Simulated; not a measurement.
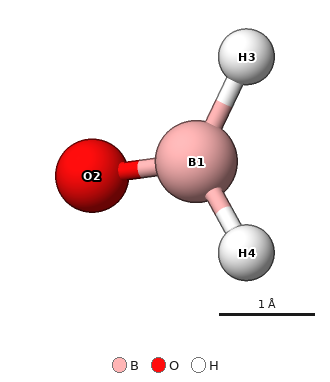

Fig. 1: The input geometry (ball-and-stick view, seen at a tilt; atoms are numbered from 1 in the order of the input). Bond lengths as drawn: B–H 1.22 Å and B–O 1.28 Å.

Run report: BH₂O, molecular dynamics (part 1 of 3)

BH₂O, multiplicity 2, SMILES B[O], computed with UKS PBE0/def2-SVP.

It belongs to a series of runs on one base structure; here: dynamics from the start. Figures and captions count atoms from 1; the log counts them from 0 in places.

**Input**
```yaml
crystal:
  periodic: [false, false, false]
  atoms:
    - { symbol: B, position_ang: [0.004127, -0.011946, -0.011598] }
    - { symbol: O, position_ang: [1.028583, -0.34273, 0.677963] }
    - { symbol: H, position_ang: [-1.061552, -0.592027, 0.153221] }
    - { symbol: H, position_ang: [0.084342, 0.886402, -0.839786] }
magnetization:
  spin_polarized: true
  initial_magnetization: 1
basis:
  gaussian: { orbitals: def2-SVP }
hamiltonian:
  xc: pbe0
md:
  timestep: 0.25
  n_steps: 500
  ensemble: nvt_langevin
  temperature: 1000.0
  initial_velocities: maxwell_boltzmann
  seed: 776250
  friction: 0.02
```

Launch command:
```bash
dft run input.yaml --threads 1 --pin off --max-ram 2048MiB --backend cpu --events-out ev --progress --plain --runs-dir out
```

**The program's output**
```
Engine: dft, aarch64-unknown-linux-gnu
Functional definition: PBE0
  parameter a = 0.25
  parameter kappa = 0.804
  parameter beta = 0.06672455060314922
  exchange = (1 - a)*pbe_x(kappa = kappa, mu = beta*pi^2/3) + a*exact_x
  correlation = pbe_c(beta = beta)
411 factors; integrals over basis functions are off by at most 5.3e-4 eV
mean field evaluation 1: about -2746.6838 eV, gradient 2.6e1 eV
mean field evaluation 2: about -2737.3898 eV, gradient 5.4e1 eV
mean field evaluation 4: about -2749.5393 eV, gradient 2.1e0 eV
mean field evaluation 8: about -2749.5672 eV, gradient 2.5e-2 eV
mean field evaluation 16: about -2749.5672 eV, gradient 2.0e-5 eV
mean field -2749.56717080 eV, -101.0447298032 hartree, gradient 2.0e-5 eV, S^2 0.759109; 0 other end points of the search recorded, 0 dependent functions left out
the calculation of the forces begins
reference -2749.56718820 eV, -101.0447304427 hartree; 8, 7 occupied and 30, 31 virtual orbitals, 411 factors
md step     0: t =     0.00 fs  T =   750.0 K  F+E_penalty+E_count = -2749.56717080 eV  E_kin = 0.387780 eV  (29 SCF iters)
these checks for a lower state are left out or cut short: starts, cluster_reference, orbital_swaps, neighbouring_geometries, increment
411 factors; integrals over basis functions are off by at most 5.3e-4 eV
mean field -2749.56669844 eV, -101.0447124445 hartree, gradient 6.7e-6 eV, S^2 0.759243; 0 other end points of the search recorded, 0 dependent functions left out
the calculation of the forces begins
reference -2749.56671585 eV, -101.0447130843 hartree; 8, 7 occupied and 30, 31 virtual orbitals, 411 factors
md step     1: t =     0.25 fs  T =   676.9 K  F+E_penalty+E_count = -2749.56669844 eV  E_kin = 0.350007 eV  (26 SCF iters)
[... from here on the SCF iterations and repeated set-up lines of each step are left out, up to the last step ...]
md step     2: t =     0.50 fs  T =   687.3 K  F+E_penalty+E_count = -2749.56531011 eV  E_kin = 0.355366 eV  (25 SCF iters)
md step     3: t =     0.75 fs  T =   737.1 K  F+E_penalty+E_count = -2749.56295682 eV  E_kin = 0.381123 eV  (26 SCF iters)
md step     4: t =     1.00 fs  T =   730.4 K  F+E_penalty+E_count = -2749.55978304 eV  E_kin = 0.377625 eV  (26 SCF iters)
md step     5: t =     1.25 fs  T =   700.9 K  F+E_penalty+E_count = -2749.55590222 eV  E_kin = 0.362370 eV  (25 SCF iters)
md step     6: t =     1.50 fs  T =   671.6 K  F+E_penalty+E_count = -2749.55133844 eV  E_kin = 0.347244 eV  (25 SCF iters)
md step     7: t =     1.75 fs  T =   690.5 K  F+E_penalty+E_count = -2749.54596967 eV  E_kin = 0.356997 eV  (25 SCF iters)
md step     8: t =     2.00 fs  T =   662.7 K  F+E_penalty+E_count = -2749.53981551 eV  E_kin = 0.342667 eV  (26 SCF iters)
md step     9: t =     2.25 fs  T =   694.3 K  F+E_penalty+E_count = -2749.53301621 eV  E_kin = 0.359006 eV  (26 SCF iters)
md step    10: t =     2.50 fs  T =   678.7 K  F+E_penalty+E_count = -2749.52559542 eV  E_kin = 0.350927 eV  (25 SCF iters)
md step    11: t =     2.75 fs  T =   715.7 K  F+E_penalty+E_count = -2749.51829279 eV  E_kin = 0.370033 eV  (25 SCF iters)
md step    12: t =     3.00 fs  T =   726.4 K  F+E_penalty+E_count = -2749.51068626 eV  E_kin = 0.375603 eV  (26 SCF iters)
md step    13: t =     3.25 fs  T =   666.0 K  F+E_penalty+E_count = -2749.50206999 eV  E_kin = 0.344337 eV  (26 SCF iters)
md step    14: t =     3.50 fs  T =   651.5 K  F+E_penalty+E_count = -2749.49262532 eV  E_kin = 0.336836 eV  (26 SCF iters)
md step    15: t =     3.75 fs  T =   636.8 K  F+E_penalty+E_count = -2749.48256737 eV  E_kin = 0.329271 eV  (27 SCF iters)
md step    16: t =     4.00 fs  T =   631.2 K  F+E_penalty+E_count = -2749.47216240 eV  E_kin = 0.326354 eV  (25 SCF iters)
md step    17: t =     4.25 fs  T =   556.8 K  F+E_penalty+E_count = -2749.46199443 eV  E_kin = 0.287874 eV  (25 SCF iters)
md step    18: t =     4.50 fs  T =   525.0 K  F+E_penalty+E_count = -2749.45257161 eV  E_kin = 0.271467 eV  (27 SCF iters)
md step    19: t =     4.75 fs  T =   561.5 K  F+E_penalty+E_count = -2749.44334865 eV  E_kin = 0.290307 eV  (25 SCF iters)
md step    20: t =     5.00 fs  T =   548.4 K  F+E_penalty+E_count = -2749.43375793 eV  E_kin = 0.283553 eV  (25 SCF iters)
md step    21: t =     5.25 fs  T =   444.1 K  F+E_penalty+E_count = -2749.42405181 eV  E_kin = 0.229599 eV  (25 SCF iters)
md step    22: t =     5.50 fs  T =   458.2 K  F+E_penalty+E_count = -2749.41436940 eV  E_kin = 0.236922 eV  (27 SCF iters)
md step    23: t =     5.75 fs  T =   490.8 K  F+E_penalty+E_count = -2749.40410872 eV  E_kin = 0.253786 eV  (27 SCF iters)
md step    24: t =     6.00 fs  T =   446.7 K  F+E_penalty+E_count = -2749.39415551 eV  E_kin = 0.230976 eV  (27 SCF iters)
md step    25: t =     6.25 fs  T =   487.7 K  F+E_penalty+E_count = -2749.38535405 eV  E_kin = 0.252177 eV  (25 SCF iters)
md step    26: t =     6.50 fs  T =   459.4 K  F+E_penalty+E_count = -2749.37773964 eV  E_kin = 0.237521 eV  (25 SCF iters)
md step    27: t =     6.75 fs  T =   461.3 K  F+E_penalty+E_count = -2749.37119342 eV  E_kin = 0.238518 eV  (25 SCF iters)
md step    28: t =     7.00 fs  T =   449.8 K  F+E_penalty+E_count = -2749.36602909 eV  E_kin = 0.232570 eV  (25 SCF iters)
md step    29: t =     7.25 fs  T =   444.3 K  F+E_penalty+E_count = -2749.36283393 eV  E_kin = 0.229706 eV  (21 SCF iters)
md step    30: t =     7.50 fs  T =   493.9 K  F+E_penalty+E_count = -2749.36044465 eV  E_kin = 0.255349 eV  (21 SCF iters)
md step    31: t =     7.75 fs  T =   520.5 K  F+E_penalty+E_count = -2749.35808552 eV  E_kin = 0.269115 eV  (21 SCF iters)
md step    32: t =     8.00 fs  T =   584.6 K  F+E_penalty+E_count = -2749.35640297 eV  E_kin = 0.302284 eV  (21 SCF iters)
md step    33: t =     8.25 fs  T =   628.2 K  F+E_penalty+E_count = -2749.35509715 eV  E_kin = 0.324786 eV  (24 SCF iters)
md step    34: t =     8.50 fs  T =   566.0 K  F+E_penalty+E_count = -2749.35494539 eV  E_kin = 0.292621 eV  (25 SCF iters)
md step    35: t =     8.75 fs  T =   613.9 K  F+E_penalty+E_count = -2749.35604604 eV  E_kin = 0.317431 eV  (25 SCF iters)
md step    36: t =     9.00 fs  T =   632.2 K  F+E_penalty+E_count = -2749.35714572 eV  E_kin = 0.326876 eV  (25 SCF iters)
md step    37: t =     9.25 fs  T =   642.2 K  F+E_penalty+E_count = -2749.35890709 eV  E_kin = 0.332029 eV  (25 SCF iters)
md step    38: t =     9.50 fs  T =   656.0 K  F+E_penalty+E_count = -2749.36162555 eV  E_kin = 0.339157 eV  (25 SCF iters)
md step    39: t =     9.75 fs  T =   654.6 K  F+E_penalty+E_count = -2749.36432938 eV  E_kin = 0.338445 eV  (25 SCF iters)
md step    40: t =    10.00 fs  T =   662.2 K  F+E_penalty+E_count = -2749.36668774 eV  E_kin = 0.342376 eV  (26 SCF iters)
md step    41: t =    10.25 fs  T =   689.4 K  F+E_penalty+E_count = -2749.36896175 eV  E_kin = 0.356423 eV  (26 SCF iters)
md step    42: t =    10.50 fs  T =   667.5 K  F+E_penalty+E_count = -2749.37146864 eV  E_kin = 0.345099 eV  (25 SCF iters)
md step    43: t =    10.75 fs  T =   736.7 K  F+E_penalty+E_count = -2749.37442778 eV  E_kin = 0.380891 eV  (25 SCF iters)
md step    44: t =    11.00 fs  T =   696.8 K  F+E_penalty+E_count = -2749.37711525 eV  E_kin = 0.360298 eV  (25 SCF iters)
md step    45: t =    11.25 fs  T =   703.6 K  F+E_penalty+E_count = -2749.37945552 eV  E_kin = 0.363772 eV  (28 SCF iters)
md step    46: t =    11.50 fs  T =   713.5 K  F+E_penalty+E_count = -2749.38206574 eV  E_kin = 0.368933 eV  (25 SCF iters)
md step    47: t =    11.75 fs  T =   742.8 K  F+E_penalty+E_count = -2749.38530528 eV  E_kin = 0.384082 eV  (26 SCF iters)
md step    48: t =    12.00 fs  T =   739.9 K  F+E_penalty+E_count = -2749.38942359 eV  E_kin = 0.382573 eV  (26 SCF iters)
md step    49: t =    12.25 fs  T =   725.6 K  F+E_penalty+E_count = -2749.39399651 eV  E_kin = 0.375168 eV  (26 SCF iters)
md step    50: t =    12.50 fs  T =   802.5 K  F+E_penalty+E_count = -2749.39813389 eV  E_kin = 0.414941 eV  (26 SCF iters)
md step    51: t =    12.75 fs  T =   808.8 K  F+E_penalty+E_count = -2749.40215286 eV  E_kin = 0.418164 eV  (26 SCF iters)
md step    52: t =    13.00 fs  T =   742.8 K  F+E_penalty+E_count = -2749.40664917 eV  E_kin = 0.384050 eV  (26 SCF iters)
md step    53: t =    13.25 fs  T =   780.4 K  F+E_penalty+E_count = -2749.41137058 eV  E_kin = 0.403479 eV  (26 SCF iters)
md step    54: t =    13.50 fs  T =   785.2 K  F+E_penalty+E_count = -2749.41561581 eV  E_kin = 0.405967 eV  (26 SCF iters)
md step    55: t =    13.75 fs  T =   891.9 K  F+E_penalty+E_count = -2749.41969811 eV  E_kin = 0.461146 eV  (26 SCF iters)
md step    56: t =    14.00 fs  T =   868.8 K  F+E_penalty+E_count = -2749.42425585 eV  E_kin = 0.449215 eV  (26 SCF iters)
md step    57: t =    14.25 fs  T =   914.7 K  F+E_penalty+E_count = -2749.42816986 eV  E_kin = 0.472938 eV  (25 SCF iters)
md step    58: t =    14.50 fs  T =   913.0 K  F+E_penalty+E_count = -2749.43045143 eV  E_kin = 0.472058 eV  (25 SCF iters)
md step    59: t =    14.75 fs  T =   811.3 K  F+E_penalty+E_count = -2749.43199752 eV  E_kin = 0.419494 eV  (25 SCF iters)
md step    60: t =    15.00 fs  T =   877.2 K  F+E_penalty+E_count = -2749.43304035 eV  E_kin = 0.453547 eV  (25 SCF iters)
md step    61: t =    15.25 fs  T =   936.9 K  F+E_penalty+E_count = -2749.43288845 eV  E_kin = 0.484424 eV  (25 SCF iters)
md step    62: t =    15.50 fs  T =   991.1 K  F+E_penalty+E_count = -2749.43232177 eV  E_kin = 0.512450 eV  (25 SCF iters)
md step    63: t =    15.75 fs  T =  1043.0 K  F+E_penalty+E_count = -2749.43085491 eV  E_kin = 0.539272 eV  (25 SCF iters)
md step    64: t =    16.00 fs  T =  1000.0 K  F+E_penalty+E_count = -2749.42806434 eV  E_kin = 0.517038 eV  (25 SCF iters)
md step    65: t =    16.25 fs  T =   884.9 K  F+E_penalty+E_count = -2749.42485969 eV  E_kin = 0.457535 eV  (25 SCF iters)
md step    66: t =    16.50 fs  T =   920.5 K  F+E_penalty+E_count = -2749.42081826 eV  E_kin = 0.475959 eV  (26 SCF iters)
md step    67: t =    16.75 fs  T =   867.2 K  F+E_penalty+E_count = -2749.41624952 eV  E_kin = 0.448391 eV  (28 SCF iters)
md step    68: t =    17.00 fs  T =   856.8 K  F+E_penalty+E_count = -2749.41315787 eV  E_kin = 0.442997 eV  (25 SCF iters)
md step    69: t =    17.25 fs  T =   913.5 K  F+E_penalty+E_count = -2749.41137005 eV  E_kin = 0.472333 eV  (25 SCF iters)
md step    70: t =    17.50 fs  T =  1022.1 K  F+E_penalty+E_count = -2749.41026252 eV  E_kin = 0.528466 eV  (24 SCF iters)
md step    71: t =    17.75 fs  T =   989.3 K  F+E_penalty+E_count = -2749.40916592 eV  E_kin = 0.511486 eV  (24 SCF iters)
md step    72: t =    18.00 fs  T =   942.4 K  F+E_penalty+E_count = -2749.40847035 eV  E_kin = 0.487236 eV  (25 SCF iters)
md step    73: t =    18.25 fs  T =   971.8 K  F+E_penalty+E_count = -2749.40947269 eV  E_kin = 0.502477 eV  (25 SCF iters)
md step    74: t =    18.50 fs  T =  1012.9 K  F+E_penalty+E_count = -2749.41249899 eV  E_kin = 0.523735 eV  (25 SCF iters)
md step    75: t =    18.75 fs  T =  1145.3 K  F+E_penalty+E_count = -2749.41716711 eV  E_kin = 0.592177 eV  (25 SCF iters)
md step    76: t =    19.00 fs  T =  1077.8 K  F+E_penalty+E_count = -2749.42282766 eV  E_kin = 0.557250 eV  (25 SCF iters)
md step    77: t =    19.25 fs  T =  1112.0 K  F+E_penalty+E_count = -2749.42981816 eV  E_kin = 0.574943 eV  (25 SCF iters)
md step    78: t =    19.50 fs  T =  1130.1 K  F+E_penalty+E_count = -2749.43800548 eV  E_kin = 0.584297 eV  (25 SCF iters)
md step    79: t =    19.75 fs  T =  1266.2 K  F+E_penalty+E_count = -2749.44663624 eV  E_kin = 0.654692 eV  (27 SCF iters)
md step    80: t =    20.00 fs  T =  1234.4 K  F+E_penalty+E_count = -2749.45404579 eV  E_kin = 0.638213 eV  (27 SCF iters)
md step    81: t =    20.25 fs  T =  1092.4 K  F+E_penalty+E_count = -2749.45963013 eV  E_kin = 0.564819 eV  (25 SCF iters)
md step    82: t =    20.50 fs  T =  1174.7 K  F+E_penalty+E_count = -2749.46394737 eV  E_kin = 0.607346 eV  (25 SCF iters)
md step    83: t =    20.75 fs  T =  1140.6 K  F+E_penalty+E_count = -2749.46715603 eV  E_kin = 0.589713 eV  (27 SCF iters)
md step    84: t =    21.00 fs  T =  1118.3 K  F+E_penalty+E_count = -2749.46938876 eV  E_kin = 0.578190 eV  (27 SCF iters)
md step    85: t =    21.25 fs  T =  1091.5 K  F+E_penalty+E_count = -2749.47056762 eV  E_kin = 0.564352 eV  (27 SCF iters)
md step    86: t =    21.50 fs  T =  1073.4 K  F+E_penalty+E_count = -2749.47113989 eV  E_kin = 0.555015 eV  (27 SCF iters)
md step    87: t =    21.75 fs  T =  1025.3 K  F+E_penalty+E_count = -2749.47127600 eV  E_kin = 0.530139 eV  (28 SCF iters)
md step    88: t =    22.00 fs  T =   952.5 K  F+E_penalty+E_count = -2749.47060590 eV  E_kin = 0.492468 eV  (28 SCF iters)
md step    89: t =    22.25 fs  T =   860.8 K  F+E_penalty+E_count = -2749.46898380 eV  E_kin = 0.445046 eV  (27 SCF iters)
md step    90: t =    22.50 fs  T =   894.0 K  F+E_penalty+E_count = -2749.46677799 eV  E_kin = 0.462211 eV  (28 SCF iters)
md step    91: t =    22.75 fs  T =   848.4 K  F+E_penalty+E_count = -2749.46463418 eV  E_kin = 0.438650 eV  (28 SCF iters)
md step    92: t =    23.00 fs  T =   754.9 K  F+E_penalty+E_count = -2749.46185749 eV  E_kin = 0.390310 eV  (28 SCF iters)
md step    93: t =    23.25 fs  T =   685.2 K  F+E_penalty+E_count = -2749.45800726 eV  E_kin = 0.354282 eV  (25 SCF iters)
md step    94: t =    23.50 fs  T =   628.5 K  F+E_penalty+E_count = -2749.45336411 eV  E_kin = 0.324960 eV  (25 SCF iters)
md step    95: t =    23.75 fs  T =   561.0 K  F+E_penalty+E_count = -2749.44782634 eV  E_kin = 0.290077 eV  (25 SCF iters)
md step    96: t =    24.00 fs  T =   538.9 K  F+E_penalty+E_count = -2749.44178456 eV  E_kin = 0.278630 eV  (25 SCF iters)
md step    97: t =    24.25 fs  T =   485.5 K  F+E_penalty+E_count = -2749.43550468 eV  E_kin = 0.251014 eV  (26 SCF iters)
md step    98: t =    24.50 fs  T =   482.6 K  F+E_penalty+E_count = -2749.42872824 eV  E_kin = 0.249501 eV  (26 SCF iters)
md step    99: t =    24.75 fs  T =   488.2 K  F+E_penalty+E_count = -2749.42175263 eV  E_kin = 0.252396 eV  (27 SCF iters)
md step   100: t =    25.00 fs  T =   468.9 K  F+E_penalty+E_count = -2749.41579178 eV  E_kin = 0.242463 eV  (27 SCF iters)
md step   101: t =    25.25 fs  T =   516.4 K  F+E_penalty+E_count = -2749.40986142 eV  E_kin = 0.266984 eV  (27 SCF iters)
md step   102: t =    25.50 fs  T =   480.9 K  F+E_penalty+E_count = -2749.40291112 eV  E_kin = 0.248619 eV  (27 SCF iters)
md step   103: t =    25.75 fs  T =   444.8 K  F+E_penalty+E_count = -2749.39625759 eV  E_kin = 0.229981 eV  (27 SCF iters)
md step   104: t =    26.00 fs  T =   495.5 K  F+E_penalty+E_count = -2749.39106162 eV  E_kin = 0.256199 eV  (26 SCF iters)
md step   105: t =    26.25 fs  T =   523.1 K  F+E_penalty+E_count = -2749.38724631 eV  E_kin = 0.270462 eV  (27 SCF iters)
md step   106: t =    26.50 fs  T =   532.6 K  F+E_penalty+E_count = -2749.38465115 eV  E_kin = 0.275354 eV  (27 SCF iters)
md step   107: t =    26.75 fs  T =   493.4 K  F+E_penalty+E_count = -2749.38263799 eV  E_kin = 0.255082 eV  (27 SCF iters)
md step   108: t =    27.00 fs  T =   458.8 K  F+E_penalty+E_count = -2749.38021649 eV  E_kin = 0.237231 eV  (27 SCF iters)
md step   109: t =    27.25 fs  T =   548.5 K  F+E_penalty+E_count = -2749.37780142 eV  E_kin = 0.283619 eV  (26 SCF iters)
md step   110: t =    27.50 fs  T =   514.4 K  F+E_penalty+E_count = -2749.37656400 eV  E_kin = 0.265972 eV  (29 SCF iters)
md step   111: t =    27.75 fs  T =   564.3 K  F+E_penalty+E_count = -2749.37575479 eV  E_kin = 0.291771 eV  (26 SCF iters)
md step   112: t =    28.00 fs  T =   492.8 K  F+E_penalty+E_count = -2749.37535076 eV  E_kin = 0.254811 eV  (25 SCF iters)
md step   113: t =    28.25 fs  T =   488.5 K  F+E_penalty+E_count = -2749.37750680 eV  E_kin = 0.252581 eV  (25 SCF iters)
md step   114: t =    28.50 fs  T =   458.5 K  F+E_penalty+E_count = -2749.38214456 eV  E_kin = 0.237085 eV  (27 SCF iters)
md step   115: t =    28.75 fs  T =   491.5 K  F+E_penalty+E_count = -2749.38838368 eV  E_kin = 0.254147 eV  (27 SCF iters)
md step   116: t =    29.00 fs  T =   517.4 K  F+E_penalty+E_count = -2749.39648478 eV  E_kin = 0.267542 eV  (26 SCF iters)
md step   117: t =    29.25 fs  T =   544.8 K  F+E_penalty+E_count = -2749.40564383 eV  E_kin = 0.281661 eV  (28 SCF iters)
md step   118: t =    29.50 fs  T =   570.5 K  F+E_penalty+E_count = -2749.41422745 eV  E_kin = 0.294983 eV  (27 SCF iters)
md step   119: t =    29.75 fs  T =   585.8 K  F+E_penalty+E_count = -2749.42199215 eV  E_kin = 0.302888 eV  (27 SCF iters)
md step   120: t =    30.00 fs  T =   585.7 K  F+E_penalty+E_count = -2749.42837660 eV  E_kin = 0.302827 eV  (26 SCF iters)
md step   121: t =    30.25 fs  T =   670.6 K  F+E_penalty+E_count = -2749.43311352 eV  E_kin = 0.346716 eV  (27 SCF iters)
md step   122: t =    30.50 fs  T =   674.7 K  F+E_penalty+E_count = -2749.43672481 eV  E_kin = 0.348839 eV  (27 SCF iters)
md step   123: t =    30.75 fs  T =   770.1 K  F+E_penalty+E_count = -2749.43902076 eV  E_kin = 0.398186 eV  (26 SCF iters)
md step   124: t =    31.00 fs  T =   728.0 K  F+E_penalty+E_count = -2749.43962396 eV  E_kin = 0.376420 eV  (27 SCF iters)
md step   125: t =    31.25 fs  T =   749.4 K  F+E_penalty+E_count = -2749.43952726 eV  E_kin = 0.387452 eV  (26 SCF iters)
md step   126: t =    31.50 fs  T =   723.3 K  F+E_penalty+E_count = -2749.43896262 eV  E_kin = 0.373974 eV  (27 SCF iters)
md step   127: t =    31.75 fs  T =   699.7 K  F+E_penalty+E_count = -2749.43822072 eV  E_kin = 0.361765 eV  (27 SCF iters)
md step   128: t =    32.00 fs  T =   688.8 K  F+E_penalty+E_count = -2749.43812600 eV  E_kin = 0.356137 eV  (26 SCF iters)
md step   129: t =    32.25 fs  T =   765.4 K  F+E_penalty+E_count = -2749.43905942 eV  E_kin = 0.395740 eV  (26 SCF iters)
md step   130: t =    32.50 fs  T =   877.0 K  F+E_penalty+E_count = -2749.44048092 eV  E_kin = 0.453465 eV  (26 SCF iters)
md step   131: t =    32.75 fs  T =   878.3 K  F+E_penalty+E_count = -2749.44168089 eV  E_kin = 0.454113 eV  (26 SCF iters)
md step   132: t =    33.00 fs  T =   819.9 K  F+E_penalty+E_count = -2749.44191085 eV  E_kin = 0.423898 eV  (28 SCF iters)
md step   133: t =    33.25 fs  T =   788.5 K  F+E_penalty+E_count = -2749.44099422 eV  E_kin = 0.407666 eV  (26 SCF iters)
md step   134: t =    33.50 fs  T =   765.3 K  F+E_penalty+E_count = -2749.43977087 eV  E_kin = 0.395678 eV  (26 SCF iters)
md step   135: t =    33.75 fs  T =   787.9 K  F+E_penalty+E_count = -2749.43944963 eV  E_kin = 0.407374 eV  (26 SCF iters)
md step   136: t =    34.00 fs  T =   826.2 K  F+E_penalty+E_count = -2749.44169614 eV  E_kin = 0.427160 eV  (27 SCF iters)
md step   137: t =    34.25 fs  T =   876.7 K  F+E_penalty+E_count = -2749.44645857 eV  E_kin = 0.453313 eV  (27 SCF iters)
md step   138: t =    34.50 fs  T =   820.0 K  F+E_penalty+E_count = -2749.45296507 eV  E_kin = 0.423958 eV  (27 SCF iters)
md step   139: t =    34.75 fs  T =   899.0 K  F+E_penalty+E_count = -2749.46123139 eV  E_kin = 0.464835 eV  (26 SCF iters)
md step   140: t =    35.00 fs  T =   943.1 K  F+E_penalty+E_count = -2749.46841339 eV  E_kin = 0.487644 eV  (26 SCF iters)
md step   141: t =    35.25 fs  T =   933.8 K  F+E_penalty+E_count = -2749.47229285 eV  E_kin = 0.482791 eV  (26 SCF iters)
md step   142: t =    35.50 fs  T =   954.6 K  F+E_penalty+E_count = -2749.47345688 eV  E_kin = 0.493544 eV  (26 SCF iters)
md step   143: t =    35.75 fs  T =   965.8 K  F+E_penalty+E_count = -2749.47253462 eV  E_kin = 0.499344 eV  (27 SCF iters)
md step   144: t =    36.00 fs  T =   890.5 K  F+E_penalty+E_count = -2749.46953967 eV  E_kin = 0.460431 eV  (26 SCF iters)
md step   145: t =    36.25 fs  T =   941.7 K  F+E_penalty+E_count = -2749.46423399 eV  E_kin = 0.486906 eV  (26 SCF iters)
md step   146: t =    36.50 fs  T =   895.6 K  F+E_penalty+E_count = -2749.45657133 eV  E_kin = 0.463077 eV  (26 SCF iters)
md step   147: t =    36.75 fs  T =   878.3 K  F+E_penalty+E_count = -2749.44759593 eV  E_kin = 0.454103 eV  (26 SCF iters)
md step   148: t =    37.00 fs  T =   868.9 K  F+E_penalty+E_count = -2749.43727768 eV  E_kin = 0.449252 eV  (26 SCF iters)
md step   149: t =    37.25 fs  T =   817.9 K  F+E_penalty+E_count = -2749.42538915 eV  E_kin = 0.422902 eV  (26 SCF iters)
md step   150: t =    37.50 fs  T =   803.1 K  F+E_penalty+E_count = -2749.41160343 eV  E_kin = 0.415210 eV  (26 SCF iters)
md step   151: t =    37.75 fs  T =   747.5 K  F+E_penalty+E_count = -2749.39725094 eV  E_kin = 0.386477 eV  (25 SCF iters)
md step   152: t =    38.00 fs  T =   611.5 K  F+E_penalty+E_count = -2749.38426667 eV  E_kin = 0.316161 eV  (25 SCF iters)
md step   153: t =    38.25 fs  T =   564.6 K  F+E_penalty+E_count = -2749.37262469 eV  E_kin = 0.291925 eV  (25 SCF iters)
md step   154: t =    38.50 fs  T =   497.6 K  F+E_penalty+E_count = -2749.36257176 eV  E_kin = 0.257270 eV  (28 SCF iters)
md step   155: t =    38.75 fs  T =   507.5 K  F+E_penalty+E_count = -2749.35551298 eV  E_kin = 0.262398 eV  (25 SCF iters)
md step   156: t =    39.00 fs  T =   514.7 K  F+E_penalty+E_count = -2749.35234706 eV  E_kin = 0.266113 eV  (25 SCF iters)
```

Run time: the PBE0/def2-SVP dynamics run behind this (4 atoms in its input) took 6.4 min on one thread of Arm Neoverse V1, with a peak memory of 0.084 GiB. The host was shared, and the program was a development build.
